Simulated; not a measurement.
## How the conductance of Fe/GaP/Pt changes with thickness

Aim: the conductance of Fe/GaP/Pt junctions as the barrier thickens. The lower electrode is Fe bcc(001) sqrt2 x sqrt2, the upper one Pt fcc(001) sqrt2 x sqrt2; the barrier is GaP zinc blende(001) (Ga and Ga faces). In the first transport cell, after relaxation, the nearest pair of electrode and barrier is Fe–Ga at 2.50 Å, at a slant, at the lower face and Pt–Ga at 2.49 Å, at a slant, at the upper one. All share a net of side 4.002 Å, which strains the lower electrode by +0.0 %, the upper one by +0.8 % and the barrier by +2.7 %, against typed lattice constants near PBE's. The first steps treat the bulk electrodes alone.

Method: PBE DFT, plane waves, PAW files, in the first sound run; inputs show where later runs differ.

## 1. The starting structure

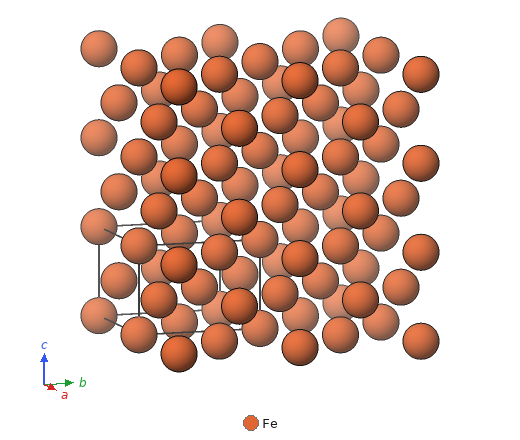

Start, viewed slightly off an axis; iron orange. 2×2×3 cells are drawn. Some periodic images of atoms are drawn too.

As a file:

```cif
data_structure
_symmetry_space_group_name_H-M 'Im-3m'
_symmetry_Int_Tables_number 229
_cell_length_a 2.8299
_cell_length_b 2.8299
_cell_length_c 2.8299
_cell_angle_alpha 90.000
_cell_angle_beta 90.000
_cell_angle_gamma 90.000
_cell_volume 22.66
loop_
_atom_site_label
_atom_site_type_symbol
_atom_site_symmetry_multiplicity
_atom_site_Wyckoff_symbol
_atom_site_fract_x
_atom_site_fract_y
_atom_site_fract_z
_atom_site_occupancy
Fe1 Fe 2 a 0.00000 0.00000 0.00000 1
```

## 2. The strained electrode, electrode Fe bcc(001) sqrt2 x sqrt2, k-mesh 8×8×11

The electrode is held to the junction's net and relaxed along the normal; its spacing is used for the ideal lead layers.

The input, input.yaml:

```yaml
crystal:
  lattice:
    - [4.002, 0.0, 0.0]
    - [0.0, 4.002, 0.0]
    - [0.0, 0.0, 2.8301110632]
  atoms:
    - { symbol: Fe, position: [0.0, 0.0, 0.0], spin: 2.4 }
    - { symbol: Fe, position: [0.5, 0.5, 0.0], spin: 2.4 }
    - { symbol: Fe, position: [0.5, 0.0, 0.5], spin: 2.4 }
    - { symbol: Fe, position: [0.0, 0.5, 0.5], spin: 2.4 }
magnetization:
  spin_polarized: true
kpoints:
  mp_grid: { grid: [8, 8, 11] }
scf:
  occupations: { method: fermi_dirac, width: 0.1 }
  max_iter: 150
hamiltonian:
  xc: pbe
relax:
  f_tol: 0.01
  max_steps: 40
  cell: { fix: [a, b, angles] }
```

Run with:

```sh
dft run input.yaml --threads 8 --pin off --max-ram 40960MiB --backend cuda --events-out ev --progress --plain --runs-dir out --max-vram 78GiB
```

Numbers of over 12 decimals in the logs are rounded to 6 here.

What it wrote:

```text
Engine: dft, aarch64-unknown-linux-gnu
Pseudopotentials: kind: paw
Pseudopotential: Fe, paw, valence charge 16, recommended cutoff 420 eV (normal), Fe.paw
Functional definition: PBE
  parameter kappa = 0.804
  parameter beta = 0.066725
  exchange = pbe_x(kappa = kappa, mu = beta*pi^2/3)
  correlation = pbe_c(beta = beta)
[...]
Crystal: 4 atoms, lattice volume = 45.327 Å³
Basis set: ecut = 420 eV, 889 PW (Γ), exchange–correlation on 54×54×40 points (8 copies of the dense FFT grid, shifted against one another)
Bands: 45, of which v1, the nominal top of the filled ones, is band 32 counted from 1 (31 counted from 0)
Symmetry: 64 space group operations
Space group: I4/mmm (ITA 139), of the structure as read, at distance tolerance 3.6e-5 Å
Magnetic group: BNS 139.531 (UNI 1191), of the structure as read, at distance tolerance 3.6e-5 Å
k-points: 90 of 704
Non-local potential: Fe, projectors of the file, l = 0: 3, l = 1: 2, l = 2: 3, l = 3: 1
PAW form: soft (Blöchl's): semilocal exchange-correlation on the pseudo side does not see the compensation charge
PAW one-centre angular grid: Fe, 590 points (default); XC on 64 Gauss nodes
Initial density: superposition of atomic densities (chi_scale 0.1, normalization cell)
Starting moments: Σ|m| = 9.6 μB on 4 of 4 sites
Initial wavefunctions: pseudopotential atomic-orbital guess
[...]
Functional: x = pbe(κ = 0.804, μ = 0.219515), c = pbe(β = 0.066725)
SCF iter   1: F=—  HF=-17921.889082 eV  |F-HF|=—  |Δ(HF+E_count)|=         —  Δρ=8.16e-2 (↑5.83e-2 ↓8.16e-2)  dr2=5.28e0  dr2_m=2.75e-1  M=8.626 μB ∫|m|=8.766 μB  β_m=0.30  ethr=3.10e-3  ⟨swp⟩=4.6  Hψ=26049  notcnv=0
Mixer restart at iter 1: flushing history
preconditioner: auto → Kerker (q_TF=auto, 2.890 Å⁻¹)  [metal: Δε(μ)=0.009 eV  Ē_g=7.967 eV  σ=0.100 eV  W_gap=0.02  n_scr=18 (ndim 8)  ℏωp=31.2 eV  f_vac=0.000  D(μ)=3.43/eV (n_scr^D=38)]
spin=Collinear: Kerker preconditioning applied to the charge; magnetization (m = ρ↑ − ρ↓) channel mixes plain (no charge-response kernel on spin).
SCF iter   2: F=—  HF=-17920.142306 eV  |F-HF|=—  |Δ(HF+E_count)|=    1.75e0  Δρ=4.30e-2 (↑1.41e-2 ↓4.30e-2)  dr2=7.09e-1  dr2_m=2.10e-1  M=8.706 μB ∫|m|=8.924 μB  β_m=0.39  ethr=3.10e-3  ⟨swp⟩=2.6  Hψ=14249  notcnv=0  defer=120
[...]
SCF iter   4: F=—  HF=-17921.902741 eV  |F-HF|=—  |Δ(HF+E_count)|=         —  Δρ=1.38e-2 (↑1.38e-2 ↓3.56e-3)  dr2=7.81e-2  dr2_m=1.49e-2  M=8.705 μB ∫|m|=9.121 μB  β_m=0.63  ethr=2.30e-5  ⟨swp⟩=2.2  Hψ=16288  notcnv=0  defer=120
Mixer restart at iter 4: flushing history
SCF iter   5: F=—  HF=-17921.990508 eV  |F-HF|=—  |Δ(HF+E_count)|=   8.78e-2  Δρ=2.32e-3 (↑2.21e-3 ↓2.32e-3)  dr2=3.61e-3  dr2_m=5.81e-4  M=8.638 μB ∫|m|=9.075 μB  β_m=0.65  ethr=2.30e-5  ⟨swp⟩=2.1  Hψ=16830  notcnv=0  defer=120
[...]
SCF iter  12: F=-17922.002778 eV  HF=-17922.002778 eV  |F-HF|=3.64e-12  |Δ(HF+E_count)|=  2.69e-10  Δρ=7.19e-8 (↑6.39e-8 ↓7.19e-8)  dr2=2.75e-12  dr2_m=1.68e-13  M=8.633 μB ∫|m|=9.093 μB  ethr=4.82e-12  ⟨swp⟩=1.1  Hψ=22372  notcnv=0
SCF 1 converged in 12 iterations: F = -17922.002778 eV  dr2 = 2.75e-12
  greatest PAW one-centre occupation: 1.001 electrons in one spin orbital (limit 2), on the Fe atom at site 3 (counted from 0), in its partial waves of l = 1
relax step   1: F+E_penalty+E_count = -17922.00277774 eV  Δ(F+E_penalty+E_count) = +0.000e0 eV  max|allowed force component| = 2.827e-27 eV/Å  Δτ_max = 0.0000 Å  P = +0.416 GPa  Ω = 45.327 Å³  fix = [a, b, alpha, beta, gamma]  reactions: a +0.374, b +0.374 GPa  (12 SCF iters, dr2 threshold 1.00e-7 eV, accepted)
[...]
Crystal: 4 atoms, lattice volume = 45.373 Å³
[...]
Starting moments: Σ|m| = 9.6 μB on 4 of 4 sites; this step starts from the density that it was given
[...]
iter 1 solved again at ethr=6.92e-8 eV; its pass at ethr=3.10e-3 eV (dr2=4.43e-5 eV) is discarded
SCF iter   1: F=—  HF=-17922.002865 eV  |F-HF|=—  |Δ(HF+E_count)|=         —  Δρ=4.45e-4 (↑4.45e-4 ↓1.32e-4)  dr2=4.86e-5  dr2_m=2.89e-5  M=8.641 μB ∫|m|=9.101 μB  β_m=0.65  ethr=6.92e-8  ⟨swp⟩=2.0  Hψ=32064  notcnv=0
preconditioner: auto → none  [metal: Δε(μ)=0.002 eV  Ē_g=8.062 eV  σ=0.100 eV  W_gap=0.01  n_scr=4 (ndim 8)  ℏωp=31.2 eV  f_vac=0.000  D(μ)=3.82/eV (n_scr^D=46)]
[...]
SCF 2 converged in 6 iterations: F = -17922.002852 eV  dr2 = 9.44e-8
relax step   2: F+E_penalty+E_count = -17922.00285186 eV  Δ(F+E_penalty+E_count) = -7.412e-5 eV  max|allowed force component| = 9.694e-27 eV/Å  Δτ_max = 0.0000 Å  P = +0.219 GPa  Ω = 45.373 Å³  energy of the carried Pulay correction = -2.802e-5 eV  fix = [a, b, alpha, beta, gamma]  reactions: a +0.219, b +0.219 GPa  (6 SCF iters, dr2 threshold 4.00e-7 eV, accepted)
[...]
SCF 3 converged in 6 iterations: F = -17922.002855 eV  dr2 = 6.01e-8
relax step   3: F+E_penalty+E_count = -17922.00285478 eV  Δ(F+E_penalty+E_count) = -2.924e-6 eV  max|allowed force component| = 1.843e-26 eV/Å  Δτ_max = 0.0000 Å  P = +0.068 GPa  Ω = 45.408 Å³  energy of the carried Pulay correction = -4.972e-5 eV  fix = [a, b, alpha, beta, gamma]  reactions: a +0.101, b +0.101 GPa  (6 SCF iters, dr2 threshold 1.19e-7 eV, accepted)
[...]
SCF 4 converged in 6 iterations: F = -17922.002907 eV  dr2 = 2.95e-12
relax step   4: F+E_penalty+E_count = -17922.00290698 eV  Δ(F+E_penalty+E_count) = -5.220e-5 eV  max|allowed force component| = 3.787e-28 eV/Å  Δτ_max = 0.0000 Å  P = +0.070 GPa  Ω = 45.408 Å³  fix = [a, b, alpha, beta, gamma]  reactions: a +0.103, b +0.103 GPa  stress off target by 3.94e-3 GPa on what of the cell is left free  SCF on the basis re-selected at this cell (its energy is not comparable with the rows above)  (6 SCF iters)
[...]
SCF converged after 6 iterations
Magnetization: 8.6441 μB (36.3221 up, 27.6779 down)
Absolute magnetization: 9.1062 μB (∫|ρ↑−ρ↓|, with the PAW one-centre terms)
Spin contamination: 0.1476 ħ² per cell (⟨S²⟩ above its minimum at these occupations)
Per-site moments (μB) at R_I (Å): [(2.207259, 1.011553), (2.207259, 1.011553), (2.207259, 1.011553), (2.207259, 1.011553)]
Free energy (F): -17922.002907 eV
Harris-Foulkes:  -17922.002907 eV  (|F-HF|=3.64e-12)
Internal energy: -17921.878110 eV  (E = F + TS)
E sigma→0 (E₀):  -17921.940509 eV
Entropy (-TS):   -0.124797 eV (-31.199 meV/atom)
Fermi energy:    18.573127 eV
--- Per-component energies (eV) ---
  E_band       = -845.463372
  E_kinetic    = 1402.255778
  E_local      = -8252.165136  (includes V_loc(G=0)·N_el)
  E_nonlocal   = 873.349786
  E_hartree    = 3466.688037
  E_xc         = -471.787736
  E_vxc        = -607.535733  (∫ρ·V_xc dr)
  E_paw        = -5464.817088  (= ΣΔE_a)
  E_vpaw       = -1194.748315  (= ΣTr[D̂ρ^β])
  E_aug_tail   = 0.003971  (compensation charges beyond the density's cutoff)
  E_ewald      = -9475.405722
  E_smearing   = -0.124797  (= −TS)
  E_closure    = -0.000000  (closes the sum)
  Σ components = -17922.002907   (vs F -17922.002907, Δ=0.00e0)
--- Forces (eV/Å), atoms counted from 1 ---
  atom   1  Fe    -0.00000000     0.00000000    -0.00000000
  atom   2  Fe    -0.00000000     0.00000000    -0.00000000
  atom   3  Fe     0.00000000    -0.00000000     0.00000000
  atom   4  Fe    -0.00000000     0.00000000     0.00000000
  max |Σ_I F_I| component: 5.05e-28 eV/Å
--- Stress (GPa, compression-positive) ---
        0.102659      -0.000000      -0.000000
       -0.000000       0.102659       0.000000
       -0.000000       0.000000       0.003943
  P = ⅓ Tr σ = 0.0698 GPa (0.698 kbar)
--- Band table (eV; the first three rows and the last of 180) ---
  k-point 0 ↑: bands = [... 28 lower, 17.5546, 17.5546, 17.6736, 17.6736, 18.7077, 18.7126, 18.7126, 18.9875, ... 9 higher]
  k-point 1 ↑: bands = [... 28 lower, 17.5692, 17.5692, 17.6764, 17.6764, 17.9575, 17.9575, 18.5670, 18.5670, ... 9 higher]
  k-point 2 ↑: bands = [... 28 lower, 17.1653, 17.5972, 17.6072, 17.6072, 17.6841, 17.6841, 18.1932, 18.1932, ... 9 higher]
  k-point 89 ↓: bands = [... 28 lower, 20.0571, 20.0571, 20.0571, 20.0571, 20.5871, 20.5871, 20.5871, 20.5871, ... 9 higher]
--- Relaxed structure (3 steps of the walk, 3 accepted, 1 SCFs on fresh bases) ---
  F+E_penalty+E_count = -17922.00290698 eV   max|allowed force component| = 3.787e-28 eV/Å   (the final SCF, on the basis selected at the relaxed cell)
  cell:  # Å, volume = 45.4079 Å³
    - [4.002, 0, 0]
    - [0, 4.002, 0]
    - [0, 0, 2.835158]
  atoms:
    - { symbol: Fe, position: [0, 0, 0] }
    - { symbol: Fe, position: [0.5, 0.5, 0] }
    - { symbol: Fe, position: [0.5, 0, 0.5] }
    - { symbol: Fe, position: [0, 0.5, 0.5] }
```

Run time: 4.9 s. Hardware: 1 × NVIDIA GB200 with 8 threads of Arm Neoverse V2, shared host; peak memory 1.1 GiB; 19 s of CPU time.

Relaxation path:

| step | energy less that of the first step (eV) | largest force component (eV/Å) | pressure (GPa) | volume (Å³) |
| --- | --- | --- | --- | --- |
| 1 | 0.0000 | 0.0000 | 0.42 | 45.33 |
| 2 | -0.0001 | 0.0000 | 0.22 | 45.37 |
| 3 | -0.0001 | 0.0000 | 0.07 | 45.41 |
| 4 | -0.0001 | 0.0000 | 0.07 | 45.41 |

The log counts 1 steps on a newly chosen plane-wave basis, not all of them marked here; energy and pressure can jump at such steps.

The run keeps the 64 symmetry operations that it works with, so distortions that break them were not tested.

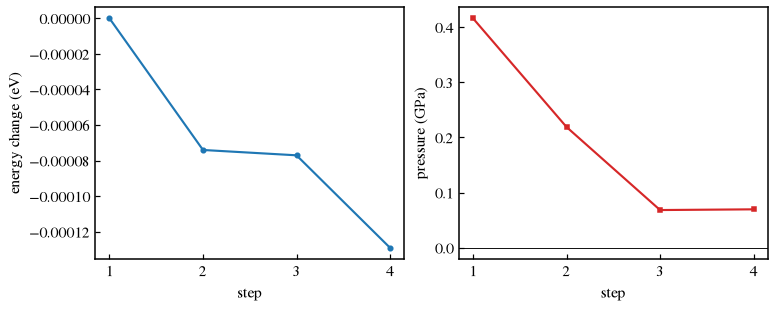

Energy and pressure along the relaxation.

| cell as run | before | after | change |
| --- | --- | --- | --- |
| a (Å) | 4.002 | 4.002 | +0.0 % |
| b (Å) | 4.002 | 4.002 | +0.0 % |
| c (Å) | 2.830 | 2.835 | +0.2 % |
| volume (Å³/atom) | 11.33 | 11.35 | +0.2 % |

Final coordinates:

```xyz
4
Lattice="4.0020 0.0000 0.0000 0.0000 4.0020 0.0000 0.0000 0.0000 2.8352" Properties=species:S:1:pos:R:3 pbc="T T T"
Fe    0.0000    0.0000    0.0000
Fe    2.0010    2.0010    0.0000
Fe    2.0010    0.0000    1.4176
Fe    0.0000    2.0010    1.4176
```

Numbers from this step:

| Property | Result |
| --- | --- |
| free energy | -17922.0029 eV |
| Fermi energy | 18.57 eV |
| total moment | 8.644 μB |
| absolute moment | 9.106 μB |
| pressure | 0.06975 GPa |

## 3. The strained electrode, electrode Pt fcc(001) sqrt2 x sqrt2, k-mesh 8×8×8

System of this step: Pt. The structure is tetragonal, space group I4/mmm (No. 139). Conventional cell: a = 2.830 Å, b = 2.830 Å, c = 3.948 Å, α = 90.00°, β = 90.00°, γ = 90.00°. Nearest to Pt lie 12 Pt at 2.81 to 2.83 Å.

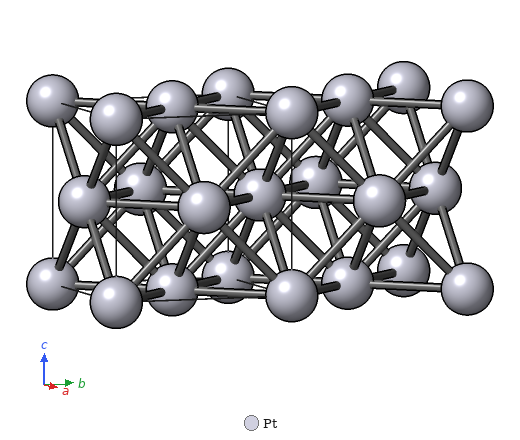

The cell of this step (platinum light grey). 1×2×1 cells are drawn. Some periodic images of atoms are drawn too.

The electrode is held to the junction's net and relaxed along the normal; its spacing is used for the ideal lead layers.

input.yaml, the sections that differ from step 2:

```yaml
crystal:
  lattice:
    - [4.002, 0.0, 0.0]
    - [0.0, 4.002, 0.0]
    - [0.0, 0.0, 3.9476]
  atoms:
    - { symbol: Pt, position: [0.0, 0.0, 0.0] }
    - { symbol: Pt, position: [0.5, 0.5, 0.0] }
    - { symbol: Pt, position: [0.5, 0.0, 0.5] }
    - { symbol: Pt, position: [0.0, 0.5, 0.5] }
kpoints:
  mp_grid: { grid: [8, 8, 8] }
# scf, hamiltonian, relax: as in step 2
# magnetization: removed
```

What it wrote:

```text
[...]
Crystal: 4 atoms, lattice volume = 63.225 Å³
Basis set: ecut = 420 eV, 1229 PW (Γ), exchange–correlation on 54×54×54 points (8 copies of the dense FFT grid, shifted against one another)
Bands: 44, of which v1, the nominal top of the filled ones, is band 36 counted from 1 (35 counted from 0)
Symmetry: 64 space group operations
[...]
k-points: 75 of 512
[...]
SCF iter   1: F=—  HF=-50092.172354 eV  |F-HF|=—  |Δ(HF+E_count)|=         —  Δρ=3.36e-3  dr2=1.36e-3  ethr=1.77e-3  ⟨swp⟩=5.5  Hψ=11102  notcnv=0
[...]
SCF iter   2: F=—  HF=-50092.176340 eV  |F-HF|=—  |Δ(HF+E_count)|=   3.99e-3  Δρ=1.87e-3  dr2=4.45e-4  ethr=1.88e-6  ⟨swp⟩=3.0  Hψ=7169  notcnv=0
[...]
SCF iter   6: F=-50092.177510 eV  HF=-50092.177510 eV  |F-HF|=3.64e-11  |Δ(HF+E_count)|=   1.38e-8  Δρ=2.23e-6  dr2=2.43e-9  ethr=1.26e-10  ⟨swp⟩=2.3  Hψ=9668  notcnv=0
SCF 1 converged in 6 iterations: F = -50092.177510 eV  dr2 = 2.43e-9
[...]
relax step   1: F+E_penalty+E_count = -50092.17751010 eV  Δ(F+E_penalty+E_count) = +0.000e0 eV  max|allowed force component| = 2.524e-26 eV/Å  Δτ_max = 0.0000 Å  P = -2.188 GPa  Ω = 63.225 Å³  fix = [a, b, alpha, beta, gamma]  reactions: a -2.604, b -2.604 GPa  (6 SCF iters, dr2 threshold 1.00e-7 eV, accepted)
[...]
Crystal: 4 atoms, lattice volume = 62.624 Å³
[...]
SCF iter   2: F=—  HF=-50092.177381 eV  |F-HF|=—  |Δ(HF+E_count)|=   3.33e-4  Δρ=9.44e-4  dr2=1.56e-4  ethr=7.51e-7  ⟨swp⟩=1.0  Hψ=3300  notcnv=0
[...]
SCF iter   6: F=-50092.177462 eV  HF=-50092.177462 eV  |F-HF|=5.82e-11  |Δ(HF+E_count)|=   1.86e-9  Δρ=8.46e-7  dr2=3.46e-10  ethr=8.68e-12  ⟨swp⟩=1.0  Hψ=8136  notcnv=0
SCF 2 converged in 6 iterations: F = -50092.177462 eV  dr2 = 3.46e-10
relax step   2: F+E_penalty+E_count = -50092.17746195 eV  Δ(F+E_penalty+E_count) = +4.815e-5 eV  max|allowed force component| = 3.211e-26 eV/Å  Δτ_max = 0.0000 Å  P = +0.142 GPa  Ω = 62.624 Å³  energy of the carried Pulay correction = +2.646e-4 eV  fix = [a, b, alpha, beta, gamma]  (6 SCF iters, dr2 threshold 4.00e-7 eV, rejected (line search))
[...]
Crystal: 4 atoms, lattice volume = 62.944 Å³
[...]
SCF iter   7: F=-50092.178844 eV  HF=-50092.178844 eV  |F-HF|=1.46e-11  |Δ(HF+E_count)|=  2.91e-11  Δρ=9.01e-8  dr2=2.69e-12  ethr=1.00e-12  ⟨swp⟩=4.0  Hψ=10286  notcnv=0
SCF 3 converged in 7 iterations: F = -50092.178844 eV  dr2 = 2.69e-12
relax step   3: F+E_penalty+E_count = -50092.17884411 eV  Δ(F+E_penalty+E_count) = -1.334e-3 eV  max|allowed force component| = 3.534e-28 eV/Å  Δτ_max = 0.0000 Å  P = -1.121 GPa  Ω = 62.944 Å³  energy of the carried Pulay correction = +1.232e-4 eV  fix = [a, b, alpha, beta, gamma]  reactions: a -1.671, b -1.671 GPa  (7 SCF iters, accepted)
[...]
SCF iter   1: F=—  HF=-50092.178450 eV  |F-HF|=—  |Δ(HF+E_count)|=         —  Δρ=1.60e-5  dr2=2.71e-8  ethr=1.32e-8  ⟨swp⟩=4.3  Hψ=20947  notcnv=0
[...]
SCF iter   2: F=—  HF=-50092.178714 eV  |F-HF|=—  |Δ(HF+E_count)|=   2.64e-4  Δρ=8.11e-6  dr2=6.46e-9  ethr=3.77e-11  ⟨swp⟩=2.3  Hψ=5833  notcnv=0
[...]
SCF iter   8: F=-50092.178714 eV  HF=-50092.178714 eV  |F-HF|=1.46e-11  |Δ(HF+E_count)|=    0.00e0  Δρ=1.72e-10  dr2=1.52e-17  ethr=1.00e-12  ⟨swp⟩=1.0  Hψ=6900  notcnv=0
SCF 4 converged in 8 iterations: F = -50092.178714 eV  dr2 = 1.52e-17
relax step   4: F+E_penalty+E_count = -50092.17871390 eV  Δ(F+E_penalty+E_count) = +1.302e-4 eV  max|allowed force component| = 4.694e-29 eV/Å  Δτ_max = 0.0000 Å  P = -1.119 GPa  Ω = 62.944 Å³  fix = [a, b, alpha, beta, gamma]  reactions: a -1.670, b -1.670 GPa  stress off target by 1.73e-2 GPa on what of the cell is left free  SCF on the basis re-selected at this cell (its energy is not comparable with the rows above)  (8 SCF iters)
basis re-selected at this cell: Δ(F+E_penalty+E_count) = +1.302e-4 eV, ΔP = +0.002 GPa vs the last step (what re-selecting the basis moved, of the pressure what is left beyond the Pulay correction that the steps carried, after the strain that the cell walked since its last selection, with what the two solves' SCF thresholds leave and, on support functions, any second-order correction that the steps lacked; it is no m [...]
SCF converged after 8 iterations
Free energy (F): -50092.178714 eV
[...]
Internal energy: -50091.947548 eV  (E = F + TS)
E sigma→0 (E₀):  -50092.063131 eV
Entropy (-TS):   -0.231166 eV (-57.792 meV/atom)
Fermi energy:    22.109052 eV
[...]
--- Stress (GPa, compression-positive) ---
       -1.669614       0.000000       0.000000
        0.000000      -1.669614      -0.000000
        0.000000      -0.000000      -0.017285
  P = ⅓ Tr σ = -1.1188 GPa (-11.188 kbar)
--- Band table (eV; the first three rows and the last of 75) ---
  k-point 0: bands = [... 32 lower, 22.4730, 22.5687, 22.5687, 22.6358, 22.6358, 23.8459, 23.8459, 24.1875, ... 4 higher]
  k-point 1: bands = [... 32 lower, 22.0255, 22.3057, 22.3057, 22.4735, 22.4735, 23.1669, 25.0709, 25.0709, ... 4 higher]
  k-point 2: bands = [... 32 lower, 21.3401, 21.6503, 21.6503, 21.8290, 22.4749, 22.4749, 26.8085, 26.8085, ... 4 higher]
  k-point 74: bands = [... 32 lower, 22.0880, 22.0880, 22.0880, 22.0880, 22.1888, 22.1888, 22.1888, 22.1888, ... 4 higher]
--- Relaxed structure (3 steps of the walk, 2 accepted, 1 SCFs on fresh bases) ---
[...]
cell:  # Å, volume = 62.9443 Å³
    - [4.002, 0, 0]
    - [0, 4.002, 0]
    - [0, 0, 3.930085]
  atoms:
    - { symbol: Pt, position: [0, 0, 0] }
    - { symbol: Pt, position: [0.5, 0.5, 0] }
    - { symbol: Pt, position: [0.5, 0, 0.5] }
    - { symbol: Pt, position: [0, 0.5, 0.5] }
```

Wall time 1.9 s (1 × NVIDIA GB200 with 8 threads); peak memory 1.1 GiB; 3.9 s of CPU time.

The steps of the relaxation:

| step | energy less that of the first step (eV) | largest force component (eV/Å) | pressure (GPa) | volume (Å³) |
| --- | --- | --- | --- | --- |
| 1 | 0.0000 | 0.0000 | -2.19 | 63.22 |
| 2 | 0.0000 | 0.0000 | 0.14 | 62.62 |
| 3 | -0.0013 | 0.0000 | -1.12 | 62.94 |
| 4* | -0.0012 | 0.0000 | -1.12 | 62.94 |

Relaxation steps marked * repeat the geometry before them on a plane-wave basis chosen anew for their cell, so energy and pressure can jump there. Relaxation step 2 was tried and not accepted.

The run keeps the 64 symmetry operations that it works with, so distortions that break them were not tested.

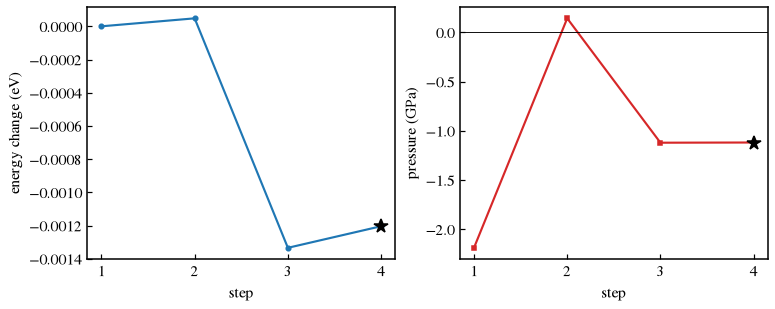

Energy and pressure along the relaxation. Stars mark steps on a basis chosen anew.

| cell as run | before | after | change |
| --- | --- | --- | --- |
| a (Å) | 4.002 | 4.002 | +0.0 % |
| b (Å) | 4.002 | 4.002 | +0.0 % |
| c (Å) | 3.948 | 3.930 | -0.4 % |
| volume (Å³/atom) | 15.81 | 15.74 | -0.4 % |

Final coordinates:

```cif
data_structure
_symmetry_space_group_name_H-M 'P 1'
_symmetry_Int_Tables_number 1
_cell_length_a 4.0020
_cell_length_b 4.0020
_cell_length_c 3.9301
_cell_angle_alpha 90.000
_cell_angle_beta 90.000
_cell_angle_gamma 90.000
_cell_volume 62.94
loop_
_atom_site_label
_atom_site_type_symbol
_atom_site_fract_x
_atom_site_fract_y
_atom_site_fract_z
_atom_site_occupancy
Pt1 Pt 0.00000 0.00000 0.00000 1
Pt2 Pt 0.50000 0.50000 0.00000 1
Pt3 Pt 0.50000 0.00000 0.50000 1
Pt4 Pt 0.00000 0.50000 0.50000 1
```

This step gave:

```yaml
free_energy: -50092.1787 eV
fermi_energy: 22.11 eV
pressure: -1.119 GPa
```

The cell shrank by 0.4 % in volume.

[end of part 1 of 7]

[Logs are printed without paths, hosts, clocks, repeated set-up lines and the standing remarks that a program may print on its own settings, such as how far it seeks lower states.]

[Hosts, paths, dates, database ids (printed as entryN), source tags and the programs' standing remarks are cut or masked in the printed files.]
